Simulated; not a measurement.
**Ti3Sb2: from a guess to a relaxed structure**

Aim: relax a trial structure of Ti3Sb2 and see where it ends.

Program: an electronic-structure code. Level of theory: DFT PBE, scalar-relativistic, plane waves, PAW. These are calculated values, not measurements.

**1. The system as given**

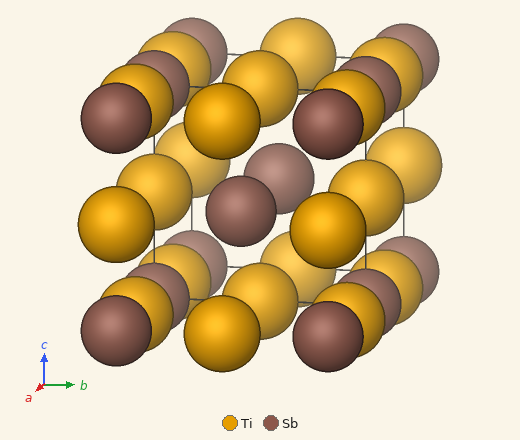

Start, viewed slightly off an axis; titanium amber, antimony brown. 2×1×1 cells are drawn. Atoms on the faces are drawn again on the opposite ones.

As a file:

```cif
data_structure
_symmetry_space_group_name_H-M 'Pm-3m'
_symmetry_Int_Tables_number 221
_cell_length_a 4.6176
_cell_length_b 4.6176
_cell_length_c 4.6176
_cell_angle_alpha 90.000
_cell_angle_beta 90.000
_cell_angle_gamma 90.000
_cell_volume 98.45
loop_
_atom_site_label
_atom_site_type_symbol
_atom_site_symmetry_multiplicity
_atom_site_Wyckoff_symbol
_atom_site_fract_x
_atom_site_fract_y
_atom_site_fract_z
_atom_site_occupancy
Ti1 Ti 3 d 0.50000 0.00000 0.00000 1
Sb1 Sb 1 b 0.50000 0.50000 0.50000 1
Sb2 Sb 1 a 0.00000 0.00000 0.00000 1
```

The cell is invented: random cell by space group and Wyckoff sites (Pm-3m, No. 221). Its size is a rough estimate.

**2. A first look at the guess**

The input, input.yaml:

```yaml
crystal:
  lattice:
    - [4.61755888, 0.0, 0.0]
    - [0.0, 4.61755888, 0.0]
    - [0.0, 0.0, 4.61755888]
  atoms:
    - { symbol: Ti, position: [0.5, 0.0, 0.0] }
    - { symbol: Ti, position: [0.0, 0.5, 0.0] }
    - { symbol: Ti, position: [0.0, 0.0, 0.5] }
    - { symbol: Sb, position: [0.5, 0.5, 0.5] }
    - { symbol: Sb, position: [0.0, 0.0, 0.0] }
basis:
  ecutwfc: 420
kpoints:
  mp_grid: { grid: [4, 4, 4] }
hamiltonian:
  xc: pbe
scf:
  occupations: { method: gaussian, width: 0.1 }
  lower_state_search: "off"
output:
  forces: true
  stress: true
  eigenvalues: true
```

The run is started by

```
> dft run input.yaml --threads 1 --pin off --max-ram 2048MiB --backend cpu --events-out ev --progress --plain --runs-dir out
```

Log (excerpt; [...] marks lines left out):

```text
Warning: RAYON_NUM_THREADS=1 ignored (pool sized by the plan → 1); use --threads N
[...]
Pseudopotentials: kind: paw
Pseudopotential: Ti, paw, valence charge 12, recommended cutoff 420 eV (normal), Ti.paw
Pseudopotential: Sb, paw, valence charge 15, recommended cutoff 420 eV (normal), Sb.paw
Functional definition: PBE
[...]
Crystal: 5 atoms, lattice volume = 98.455 Å³
Basis set: ecut = 420 eV, 1935 PW (Γ), exchange–correlation on 64×64×64 points (8 copies of the dense FFT grid, shifted against one another)
Bands: 40, of which v1, the nominal top of the filled ones, is band 33 counted from 1 (32 counted from 0)
Symmetry: 48 space group operations
Space group: Pm-3m (ITA 221), of the structure as read, at distance tolerance 4.6e-5 Å
k-points: 10 of 64
[...]
SCF iter   1: F=—  HF=-20462.835280 eV  |F-HF|=—  |Δ(HF+E_count)|=         —  Δρ=5.87e-3  dr2=4.52e-2  ethr=1.77e-3  ⟨swp⟩=5.4  Hψ=1639  notcnv=0
[...]
SCF iter   7: F=-20462.824295 eV  HF=-20462.824295 eV  |F-HF|=5.18e-9  |Δ(HF+E_count)|=   6.22e-9  Δρ=3.84e-6  dr2=2.09e-8  ethr=1.52e-10  ⟨swp⟩=8.8  Hψ=1541  notcnv=0
[...]
SCF converged after 7 iterations
Free energy (F): -20462.824295 eV
[...]
E sigma→0 (E₀):  -20462.800609 eV
Entropy (-TS):   -0.047373 eV (-9.475 meV/atom)
Fermi energy:    13.862706 eV
[...]
--- Forces (eV/Å), atoms counted from 1 ---
  atom   1  Ti    -0.00000000    -0.00000000    -0.00000000
  atom   2  Ti     0.00000000    -0.00000000     0.00000000
  atom   3  Ti     0.00000000     0.00000000     0.00000000
  atom   4  Sb     0.00000000     0.00000000     0.00000000
  atom   5  Sb    -0.00000000    -0.00000000     0.00000000
[...]
--- Stress (GPa, compression-positive) ---
       26.970807      -0.000000       0.000000
       -0.000000      26.970807       0.000000
        0.000000       0.000000      26.970807
  P = ⅓ Tr σ = 26.9708 GPa (269.708 kbar)
--- Band table (eV; the first three rows and the last of 10) ---
[...]
```

It took 4.8 s on 1 thread of Arm Neoverse N1, shared host; peak memory 0.38 GiB.

From the probe: pressure 27.0 GPa, largest force 0.00 eV/Å, gap on this mesh none (metal). A guess like this is first relaxed loosely on the coarse mesh.

**3. A loose first relaxation**

input.yaml: that of step 2 with these lines changed.

```diff
@@ -24 +24,6 @@
   eigenvalues: true
+relax:
+  adjacent_minimum: "off"
+  f_tol: 0.04
+  max_steps: 70
+  cell: { stress_tol: 0.4 }
```

The run is started by

```
> dft run input.yaml --threads 1 --pin off --max-ram 2048MiB --backend cpu --events-out ev --progress --plain --runs-dir out
```

Log:

```text
Warning: RAYON_NUM_THREADS=1 ignored (pool sized by the plan → 1); use --threads N
Engine: dft, aarch64-unknown-linux-gnu
[... 4 set-up lines as earlier in the session ...]
  parameter kappa = 0.804
  parameter beta = 0.06672455060314922
  exchange = pbe_x(kappa = kappa, mu = beta*pi^2/3)
  correlation = pbe_c(beta = beta)
Crystal: 5 atoms, lattice volume = 98.455 Å³
Basis set: ecut = 420 eV, 1935 PW (Γ), exchange–correlation on 64×64×64 points (8 copies of the dense FFT grid, shifted against one another)
Bands: 40, of which v1, the nominal top of the filled ones, is band 33 counted from 1 (32 counted from 0)
[... 2 set-up lines as earlier in the session ...]
k-points: 10 of 64
Non-local potential: Ti, projectors of the file, l = 0: 3, l = 1: 2, l = 2: 3, l = 3: 1
Non-local potential: Sb, projectors of the file, l = 0: 2, l = 1: 2, l = 2: 2, l = 3: 2
PAW form: soft (Blöchl's): semilocal exchange-correlation on the pseudo side does not see the compensation charge
PAW one-centre angular grid: Ti, 590 points (default); XC on 64 Gauss nodes
PAW one-centre angular grid: Sb, 590 points (default); XC on 64 Gauss nodes
Initial density: superposition of atomic densities (neutral atoms: chi_scale 0, normalization atom), corrected by the library's trained network
Initial wavefunctions: pseudopotential atomic-orbital guess
Functional: x = pbe(κ = 0.804, μ = 0.2195149727645171), c = pbe(β = 0.06672455060314922)
SCF iter   1: F=—  HF=-20462.835280 eV  |F-HF|=—  |Δ(HF+E_count)|=         —  Δρ=5.87e-3  dr2=4.52e-2  ethr=1.77e-3  ⟨swp⟩=5.4  Hψ=1639  notcnv=0
preconditioner: auto → Kerker (q_TF=auto, 2.552 Å⁻¹)  [metal: Δε(μ)=0.046 eV  Ē_g=4.883 eV  σ=0.100 eV  W_gap=0.25  n_scr=26 (ndim 8)  ℏωp=17.6 eV  f_vac=0.000  D(μ)=9.23/eV (n_scr^D=122)]
SCF iter   2: F=—  HF=-20462.826922 eV  |F-HF|=—  |Δ(HF+E_count)|=   8.36e-3  Δρ=2.52e-3  dr2=9.44e-3  ethr=6.85e-5  ⟨swp⟩=2.0  Hψ=583  notcnv=0  defer=10
SCF iter   3: F=—  HF=-20462.824795 eV  |F-HF|=—  |Δ(HF+E_count)|=   2.13e-3  Δρ=8.64e-4  dr2=1.41e-3  ethr=1.43e-5  ⟨swp⟩=2.0  Hψ=494  notcnv=0  defer=10
SCF iter   4: F=—  HF=-20462.824404 eV  |F-HF|=—  |Δ(HF+E_count)|=   3.91e-4  Δρ=2.02e-4  dr2=8.49e-5  ethr=2.14e-6  ⟨swp⟩=2.0  Hψ=498  notcnv=0  defer=10
SCF iter   5: F=—  HF=-20462.824295 eV  |F-HF|=—  |Δ(HF+E_count)|=   1.08e-4  Δρ=4.73e-5  dr2=1.69e-6  ethr=1.29e-7  ⟨swp⟩=2.0  Hψ=506  notcnv=0  defer=10
SCF iter   6: F=—  HF=-20462.824295 eV  |F-HF|=—  |Δ(HF+E_count)|=   1.32e-7  Δρ=1.62e-5  dr2=2.48e-7  ethr=2.56e-9  ⟨swp⟩=2.0  Hψ=579  notcnv=0  defer=10
SCF iter   7: F=-20462.824295 eV  HF=-20462.824295 eV  |F-HF|=5.18e-9  |Δ(HF+E_count)|=   6.22e-9  Δρ=3.84e-6  dr2=2.09e-8  ethr=1.52e-10  ⟨swp⟩=8.8  Hψ=1541  notcnv=0
SCF 1 converged in 7 iterations: F = -20462.824295 eV  dr2 = 2.09e-8
relax step   1: F+E_penalty+E_count = -20462.82429534 eV  Δ(F+E_penalty+E_count) = +0.000e0 eV  max|allowed force component| = 5.128e-29 eV/Å  Δτ_max = 0.0000 Å  P = +26.971 GPa  Ω = 98.455 Å³  (7 SCF iters, dr2 threshold 1.00e-7 eV, accepted)
Crystal: 5 atoms, lattice volume = 113.567 Å³
Basis set: ecut = 420 eV, 2205 PW (Γ), exchange–correlation on 64×64×64 points (8 copies of the dense FFT grid, shifted against one another)
Initial density: handed on by an earlier stage of this run
Initial wavefunctions: those handed on with the density
iter 1 solved again at ethr=1.61e-3 eV; its pass at ethr=3.10e-3 eV (dr2=1.06e0 eV) is discarded
SCF iter   1: F=—  HF=-20464.614463 eV  |F-HF|=—  |Δ(HF+E_count)|=         —  Δρ=1.75e-2  dr2=1.06e0  ethr=1.61e-3  ⟨swp⟩=1.0  Hψ=2322  notcnv=0
preconditioner: auto → Kerker (q_TF=auto, 2.492 Å⁻¹)  [metal: Δε(μ)=0.059 eV  Ē_g=4.643 eV  σ=0.100 eV  W_gap=0.32  n_scr=26 (ndim 8)  ℏωp=16.3 eV  f_vac=0.000  D(μ)=10.75/eV (n_scr^D=146)]
SCF iter   2: F=—  HF=-20464.462465 eV  |F-HF|=—  |Δ(HF+E_count)|=   1.52e-1  Δρ=7.36e-3  dr2=2.57e-1  ethr=1.61e-3  ⟨swp⟩=2.5  Hψ=537  notcnv=0
SCF iter   3: F=—  HF=-20464.407359 eV  |F-HF|=—  |Δ(HF+E_count)|=   5.51e-2  Δρ=2.60e-3  dr2=3.06e-2  ethr=3.89e-4  ⟨swp⟩=1.7  Hψ=517  notcnv=0  defer=1
SCF iter   4: F=—  HF=-20464.399420 eV  |F-HF|=—  |Δ(HF+E_count)|=   7.94e-3  Δρ=7.39e-4  dr2=1.29e-3  ethr=4.64e-5  ⟨swp⟩=2.0  Hψ=525  notcnv=0  defer=1
SCF iter   5: F=—  HF=-20464.399207 eV  |F-HF|=—  |Δ(HF+E_count)|=   2.13e-4  Δρ=2.19e-4  dr2=7.92e-5  ethr=1.95e-6  ⟨swp⟩=2.0  Hψ=514  notcnv=0  defer=2
SCF iter   6: F=—  HF=-20464.399639 eV  |F-HF|=—  |Δ(HF+E_count)|=   4.33e-4  Δρ=5.68e-5  dr2=3.72e-6  ethr=1.20e-7  ⟨swp⟩=2.0  Hψ=505  notcnv=0  defer=1
SCF iter   7: F=-20464.399639 eV  HF=-20464.399639 eV  |F-HF|=1.41e-7  |Δ(HF+E_count)|=   5.96e-7  Δρ=1.90e-5  dr2=4.77e-7  ethr=7.58e-10  ⟨swp⟩=8.7  Hψ=1925  notcnv=0
SCF 2 converged in 7 iterations: F = -20464.399639 eV  dr2 = 4.77e-7
relax step   2: F+E_penalty+E_count = -20464.39963861 eV  Δ(F+E_penalty+E_count) = -1.575e0 eV  max|allowed force component| = 9.138e-30 eV/Å  Δτ_max = 0.0000 Å  P = +8.401 GPa  Ω = 113.567 Å³  energy of the carried Pulay correction = -3.888e-3 eV  (7 SCF iters, dr2 threshold 5.00e-7 eV, accepted)
Crystal: 5 atoms, lattice volume = 122.022 Å³
Basis set: ecut = 420 eV, 2373 PW (Γ), exchange–correlation on 64×64×64 points (8 copies of the dense FFT grid, shifted against one another)
iter 1 solved again at ethr=3.79e-4 eV; its pass at ethr=3.10e-3 eV (dr2=2.50e-1 eV) is discarded
SCF iter   1: F=—  HF=-20464.713557 eV  |F-HF|=—  |Δ(HF+E_count)|=         —  Δρ=7.95e-3  dr2=2.54e-1  ethr=3.79e-4  ⟨swp⟩=1.0  Hψ=1997  notcnv=0
preconditioner: auto → Kerker (q_TF=auto, 2.463 Å⁻¹)  [metal: Δε(μ)=0.057 eV  Ē_g=4.356 eV  σ=0.100 eV  W_gap=0.31  n_scr=26 (ndim 8)  ℏωp=15.8 eV  f_vac=0.000  D(μ)=11.50/eV (n_scr^D=146)]
SCF iter   2: F=—  HF=-20464.678501 eV  |F-HF|=—  |Δ(HF+E_count)|=   3.51e-2  Δρ=3.50e-3  dr2=6.48e-2  ethr=3.79e-4  ⟨swp⟩=2.0  Hψ=525  notcnv=0
SCF iter   3: F=—  HF=-20464.664980 eV  |F-HF|=—  |Δ(HF+E_count)|=   1.35e-2  Δρ=1.11e-3  dr2=5.80e-3  ethr=9.82e-5  ⟨swp⟩=2.0  Hψ=451  notcnv=0
SCF iter   4: F=—  HF=-20464.663591 eV  |F-HF|=—  |Δ(HF+E_count)|=   1.39e-3  Δρ=3.67e-4  dr2=3.51e-4  ethr=8.79e-6  ⟨swp⟩=2.0  Hψ=495  notcnv=0
SCF iter   5: F=—  HF=-20464.664213 eV  |F-HF|=—  |Δ(HF+E_count)|=   6.22e-4  Δρ=1.19e-4  dr2=2.66e-5  ethr=5.31e-7  ⟨swp⟩=2.0  Hψ=522  notcnv=0
SCF iter   6: F=—  HF=-20464.664210 eV  |F-HF|=—  |Δ(HF+E_count)|=   3.25e-6  Δρ=4.45e-5  dr2=2.55e-6  ethr=4.03e-8  ⟨swp⟩=2.0  Hψ=621  notcnv=0
SCF iter   7: F=-20464.664209 eV  HF=-20464.664209 eV  |F-HF|=2.24e-8  |Δ(HF+E_count)|=   4.31e-7  Δρ=1.07e-5  dr2=1.69e-7  ethr=7.58e-10  ⟨swp⟩=7.1  Hψ=1841  notcnv=0
SCF 3 converged in 7 iterations: F = -20464.664209 eV  dr2 = 1.69e-7
relax step   3: F+E_penalty+E_count = -20464.66420936 eV  Δ(F+E_penalty+E_count) = -2.646e-1 eV  max|allowed force component| = 1.375e-29 eV/Å  Δτ_max = 0.0000 Å  P = +2.030 GPa  Ω = 122.022 Å³  energy of the carried Pulay correction = -5.833e-3 eV  (7 SCF iters, dr2 threshold 5.00e-7 eV, accepted)
[... 11 lines left out ...]
relax step   4: F+E_penalty+E_count = -20464.68387985 eV  Δ(F+E_penalty+E_count) = -1.967e-2 eV  max|allowed force component| = 1.909e-29 eV/Å  Δτ_max = 0.0000 Å  P = +0.195 GPa  Ω = 124.986 Å³  energy of the carried Pulay correction = -6.480e-3 eV  (6 SCF iters, dr2 threshold 5.00e-7 eV, accepted)
[... 11 lines left out ...]
relax step   5: F+E_penalty+E_count = -20464.70315444 eV  Δ(F+E_penalty+E_count) = -1.927e-2 eV  max|allowed force component| = 1.044e-29 eV/Å  Δτ_max = 0.0000 Å  P = +0.554 GPa  Ω = 124.986 Å³  stress off target by 5.54e-1 GPa  SCF on the basis re-selected at this cell (its energy is not comparable with the rows above)  (6 SCF iters)
[... 13 lines left out ...]
relax step   6: F+E_penalty+E_count = -20464.70477654 eV  Δ(F+E_penalty+E_count) = -1.622e-3 eV  max|allowed force component| = 2.514e-29 eV/Å  Δτ_max = 0.0000 Å  P = +0.063 GPa  Ω = 125.907 Å³  energy of the carried Pulay correction = -1.434e-4 eV  (6 SCF iters, dr2 threshold 5.00e-7 eV, accepted)
iter 1 solved again at ethr=6.12e-8 eV; its pass at ethr=3.10e-3 eV (dr2=4.04e-5 eV) is discarded
SCF iter   1: F=—  HF=-20464.705050 eV  |F-HF|=—  |Δ(HF+E_count)|=         —  Δρ=6.94e-5  dr2=1.50e-7  ethr=6.12e-8  ⟨swp⟩=3.9  Hψ=2708  notcnv=0
preconditioner: auto → Kerker (q_TF=auto, 2.450 Å⁻¹)  [metal: Δε(μ)=0.012 eV  Ē_g=4.209 eV  σ=0.100 eV  W_gap=0.07  n_scr=26 (ndim 8)  ℏωp=15.5 eV  f_vac=0.000  D(μ)=12.18/eV (n_scr^D=170)]
SCF iter   2: F=—  HF=-20464.704927 eV  |F-HF|=—  |Δ(HF+E_count)|=   1.22e-4  Δρ=3.52e-5  dr2=4.62e-8  ethr=2.28e-10  ⟨swp⟩=2.5  Hψ=651  notcnv=0
iter 3 did not close the SCF: its close was put off for the readings that it lacked (scf_convergence_deferred on its scf_iter line)
SCF iter   3: F=-20464.704937 eV  HF=-20464.704937 eV  |F-HF|=1.38e-10  |Δ(HF+E_count)|=   9.77e-6  Δρ=1.26e-6  dr2=2.36e-9  ethr=7.00e-11  ⟨swp⟩=1.3  Hψ=405  notcnv=0
iter 4 did not close the SCF: its close was put off for the readings that it lacked (scf_convergence_deferred on its scf_iter line)
SCF iter   4: F=-20464.704937 eV  HF=-20464.704937 eV  |F-HF|=4.37e-11  |Δ(HF+E_count)|=  1.82e-11  Δρ=5.87e-7  dr2=6.44e-10  ethr=3.58e-12  ⟨swp⟩=2.7  Hψ=739  notcnv=0
iter 5 did not close the SCF: its close was put off for the readings that it lacked (scf_convergence_deferred on its scf_iter line)
SCF iter   5: F=-20464.704937 eV  HF=-20464.704937 eV  |F-HF|=2.91e-11  |Δ(HF+E_count)|=  5.09e-11  Δρ=2.13e-7  dr2=6.32e-11  ethr=1.00e-12  ⟨swp⟩=1.8  Hψ=425  notcnv=0
SCF iter   6: F=-20464.704937 eV  HF=-20464.704937 eV  |F-HF|=3.64e-12  |Δ(HF+E_count)|=  5.09e-11  Δρ=7.24e-8  dr2=4.88e-12  ethr=1.00e-12  ⟨swp⟩=2.1  Hψ=947  notcnv=0
SCF 7 converged in 6 iterations: F = -20464.704937 eV  dr2 = 4.88e-12
relax step   7: F+E_penalty+E_count = -20464.70493707 eV  Δ(F+E_penalty+E_count) = -1.605e-4 eV  max|allowed force component| = 1.484e-29 eV/Å  Δτ_max = 0.0000 Å  P = +0.059 GPa  Ω = 125.907 Å³  stress off target by 5.92e-2 GPa  SCF on the basis re-selected at this cell (its energy is not comparable with the rows above)  (6 SCF iters)
basis re-selected at this cell: Δ(F+E_penalty+E_count) = -1.605e-4 eV, ΔP = -0.004 GPa vs the last step (what re-selecting the basis moved, of the pressure what is left beyond the Pulay correction that the steps carried, after the strain that the cell walked since its last selection, with what the two solves' SCF thresholds leave and, on support functions, any second-order correction that the steps lacked; it is no measure of the basis error at this ecutwfc). This SCF's stress stands 5.92e-2 GPa from its target on what of the cell is left free (relax.cell.stress_tol is 4.00e-1 GPa) and its largest allowed force component is 1.48e-29 eV/Å (relax.f_tol is 4.00e-2 eV/Å): within both
SCF converged after 6 iterations
Free energy (F): -20464.704937 eV
Harris-Foulkes:  -20464.704937 eV  (|F-HF|=3.64e-12)
Internal energy: -20464.644063 eV  (E = F + TS)
E sigma→0 (E₀):  -20464.674500 eV
Entropy (-TS):   -0.060874 eV (-12.175 meV/atom)
Fermi energy:    10.187200 eV
--- Per-component energies (eV) ---
  E_band       = -936.272565
  E_kinetic    = 1228.937637
  E_local      = -6537.585153  (includes V_loc(G=0)·N_el)
  E_nonlocal   = 759.081461
  E_hartree    = 2838.954817
  E_xc         = -565.732740
  E_vxc        = -553.748083  (∫ρ·V_xc dr)
  E_paw        = -12299.518907  (= ΣΔE_a)
  E_vpaw       = -1510.868405  (= ΣTr[D̂ρ^β])
  E_aug_tail   = 0.000349  (compensation charges beyond the density's cutoff)
  E_ewald      = -5888.781526
  E_smearing   = -0.060874  (= −TS)
  E_closure    = 0.000000  (closes the sum)
  Σ components = -20464.704937   (vs F -20464.704937, Δ=0.00e0)
--- Forces (eV/Å), atoms counted from 1 ---
  atom   1  Ti     0.00000000    -0.00000000     0.00000000
  atom   2  Ti     0.00000000    -0.00000000     0.00000000
  atom   3  Ti     0.00000000     0.00000000    -0.00000000
  atom   4  Sb    -0.00000000     0.00000000    -0.00000000
  atom   5  Sb     0.00000000     0.00000000     0.00000000
  max |Σ_I F_I| component: 1.42e-29 eV/Å
--- Stress (GPa, compression-positive) ---
        0.059208       0.000000      -0.000000
        0.000000       0.059208      -0.000000
       -0.000000      -0.000000       0.059208
  P = ⅓ Tr σ = 0.0592 GPa (0.592 kbar)
--- Band table (eV; the first three rows and the last of 10) ---
  k-point 0: bands = ["-47.2139", "-47.2038", "-47.2038", "-23.5509", "-23.5509", "-23.5509", "-23.5305", "-23.5305", "-23.5305", "-23.4278", "-23.4278", "-23.4278", "-18.8922", "-18.8922", "-18.8922", "-18.8904", "-18.8904", "-18.8007", "-18.8007", "-18.6789", "-18.6789", "-18.6789", "-1.0028", "1.2217", "7.2497", "7.2497", "7.2497", "9.0351", "9.0351", "9.0351", "9.1222", "9.1222", "10.0102", "10.1758", "10.1758", "10.1758", "10.8776", "10.8776", "10.8895", "10.8895"]
  k-point 1: bands = ["-47.2125", "-47.2048", "-47.2038", "-23.5480", "-23.5474", "-23.5474", "-23.5327", "-23.5327", "-23.5308", "-23.4608", "-23.4303", "-23.4303", "-18.8922", "-18.8921", "-18.8921", "-18.8903", "-18.8901", "-18.8007", "-18.7584", "-18.6789", "-18.6764", "-18.6764", "-0.7505", "1.1938", "6.4224", "7.2736", "7.2736", "7.9424", "8.5007", "8.5007", "9.1250", "9.4174", "9.7532", "10.4409", "10.4409", "10.7248", "10.7508", "10.8911", "11.4233", "11.4233"]
  k-point 2: bands = ["-47.2105", "-47.2063", "-47.2038", "-23.5413", "-23.5413", "-23.5406", "-23.5375", "-23.5375", "-23.5310", "-23.4977", "-23.4328", "-23.4328", "-18.8921", "-18.8920", "-18.8920", "-18.8902", "-18.8898", "-18.8007", "-18.7165", "-18.6789", "-18.6738", "-18.6738", "-0.4218", "1.0828", "6.0713", "6.7753", "7.3225", "7.3225", "8.1202", "8.1202", "9.2318", "9.8717", "10.3758", "10.4283", "10.5762", "10.5762", "10.5960", "10.9048", "11.0365", "11.7668"]
  k-point 9: bands = ["-47.2063", "-47.2063", "-47.2063", "-23.5663", "-23.5663", "-23.5663", "-23.5287", "-23.5094", "-23.5094", "-23.5094", "-23.4822", "-23.4822", "-18.8923", "-18.8923", "-18.8923", "-18.8896", "-18.8896", "-18.6731", "-18.6731", "-18.6687", "-18.6687", "-18.6687", "0.6122", "1.4136", "5.3394", "5.3394", "5.3394", "7.4613", "7.4613", "7.4613", "10.0353", "10.0353", "10.0353", "10.2096", "10.2096", "10.2096", "10.6186", "11.1667", "11.1667", "11.6347"]
--- Relaxed structure (5 steps of the walk, 5 accepted, 2 SCFs on fresh bases) ---
  F+E_penalty+E_count = -20464.70493707 eV   max|allowed force component| = 1.484e-29 eV/Å   (the final SCF, on the basis selected at the relaxed cell)
  cell:  # Å, volume = 125.9067 Å³
    - [5.01206007421869, 2.192751488765884e-33, -1.2839532962581571e-33]
    - [1.4223795110109897e-33, 5.012060074218691, 2.567906592516314e-34]
    - [-1.79753461476142e-33, 0.0, 5.012060074218691]
  atoms:
    - { symbol: Ti, position: [0.5, 1.507057460001795e-37, -5.566608635259772e-38] }
    - { symbol: Ti, position: [8.146256540129951e-37, 0.5, 1.0725904445456745e-37] }
    - { symbol: Ti, position: [1.466326177260408e-36, 9.639736903694461e-38, 0.5] }
    - { symbol: Sb, position: [0.5, 0.5, 0.5] }
    - { symbol: Sb, position: [1.4663261774074075e-36, -1.208361386113059e-37, -5.566608637151888e-38] }
```

It took 42 s on 1 thread of Arm Neoverse N1, shared host; peak memory 0.42 GiB.

The steps of the relaxation:

| step | E - E(step 1) (eV/cell) | largest force component (eV/Å) | pressure (GPa) | volume (Å³) |
| --- | --- | --- | --- | --- |
| 1 | 0.0000 | 0.0000 | 26.97 | 98.45 |
| 2 | -1.5753 | 0.0000 | 8.40 | 113.57 |
| 3 | -1.8399 | 0.0000 | 2.03 | 122.02 |
| 4 | -1.8596 | 0.0000 | 0.20 | 124.99 |
| 5 | -1.8789 | 0.0000 | 0.55 | 124.99 |
| 6 | -1.8805 | 0.0000 | 0.06 | 125.91 |
| 7 | -1.8806 | 0.0000 | 0.06 | 125.91 |

Step 1 is the start. Steps 5, 7 each repeat the geometry before them on a plane-wave basis chosen anew, so the energy can jump there without any move.

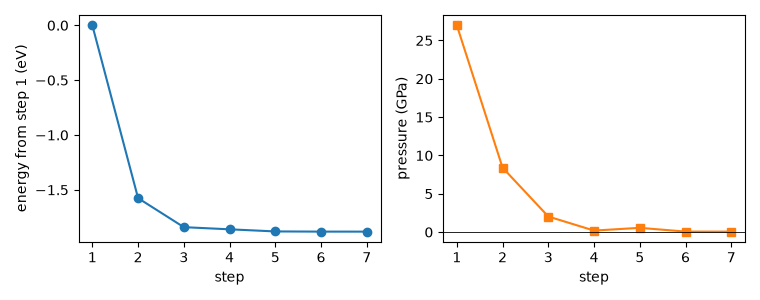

Energy and pressure along the relaxation.

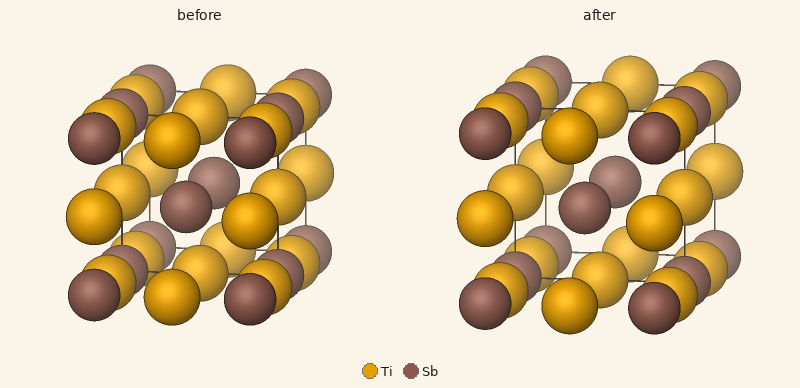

Before and after, at one scale.

|  | before | after | change |
| --- | --- | --- | --- |
| a (Å) | 4.618 | 5.012 | +8.5 % |
| b (Å) | 4.618 | 5.012 | +8.5 % |
| c (Å) | 4.618 | 5.012 | +8.5 % |
| volume (Å³/atom) | 19.69 | 25.18 | +27.9 % |
| shortest distance (Å) | 2.309 | 2.506 | +8.5 % |
| space group (0.01 Å) | Pm-3m | Pm-3m | same |

The run keeps the 48 symmetry operations of the start, so it could not have lowered the symmetry.

(Part 1 of 2 ends here.)
